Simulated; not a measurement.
Consider MoS2 (2H monolayer).

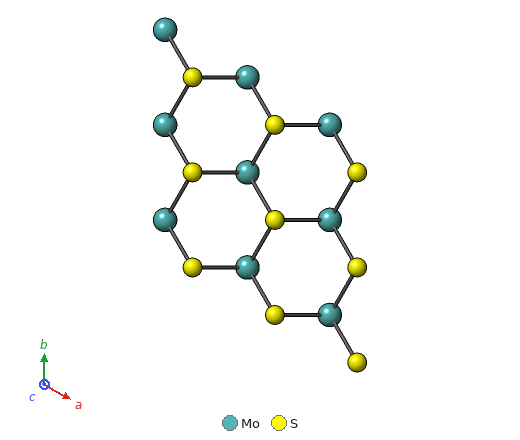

The structure (molybdenum teal, sulfur yellow). 3×3×1 cells are drawn.

The cell holds 3 atoms: 1 Mo and 2 S. Cell: a = 3.154 Å, b = 3.154 Å, c = 29.500 Å, α = 90.0°, β = 90.0°, γ = 120.0°. Vacuum lies along c.

```xyz
3
Lattice="3.1540 0.0000 0.0000 -1.5770 2.7314 0.0000 0.0000 0.0000 29.5000" Properties=species:S:1:pos:R:3
Mo    0.0000    1.8210   14.7500
S     1.5770    0.9105   16.3175
S     1.5770    0.9105   13.1825
```

The structure was relaxed with PBE-D3(BJ). The runs that relaxed it are not among those shown. PAW set soft_2, made with PBE.

Gaps computed with an electronic-structure code without a self-energy: PBE 1.78 eV, PBE+SOC 1.70 eV and HSE06 2.25 eV.

**Question.** Estimate the G0W0@PBE gap with 9×9×1 mesh, 337 empty bands, screening to 70 eV, default PAW files.

About 2.53 eV: on its mesh the run moves the gap from 1.78 eV by +0.76 eV. Among the scalar-relativistic levels given, HSE06 is nearest (−0.28 eV). Spin-orbit coupling is not in that value; its −0.08 eV at the PBE level would bring it to about 2.46 eV. Bands and cutoff are finite, so the gap is not at the basis limit. The miss can reach some tenths of an eV and take either sign; the mesh is an error of its own. The mesh in the plane is coarse for a sheet; gap and any exciton binding can still move on denser ones. The many-body steps are scalar-relativistic: spin-orbit coupling is not in them.

Wall times in the study that this comes from, which may hold more runs than are used here (MoS2, 3 atoms, k-mesh 9×9×1, cutoff 420 eV), all on 1 × NVIDIA H100 80GB HBM3 (shared by up to 6 runs) with 3 threads of AMD EPYC 7R13 (Zen 3), shared host:

| run | level | empty bands | screening cutoff | frequencies | wall time |
| --- | --- | --- | --- | --- | --- |
| SCF and bands | PBE | – | – | – | 6.6 s |
| G0W0 | PBE | 337 | 70 eV | contour deformation | 97 s |
| SCF and bands | HSE06 | – | – | – | 21 s |
| SCF and bands | PBE, spin-orbit | – | – | – | 7.1 s |

[Paths, hosts, dates, memory and timing lines, banners, echoed tables and standing remarks are left out of the program output.]

[Logs are printed without paths, hosts, clocks, repeated set-up lines and the standing remarks that a program may print on its own settings, such as how far it seeks lower states.]

[Runs of the session that timed out or met a known fault of the program may be left out.]

[Cells called generated may have been cut or substituted from an entry of the Crystallography Open Database or the Materials Project.]

[Hosts, paths, dates, database ids (printed as entryN), source tags and the programs' standing remarks are cut or masked in the printed files.]
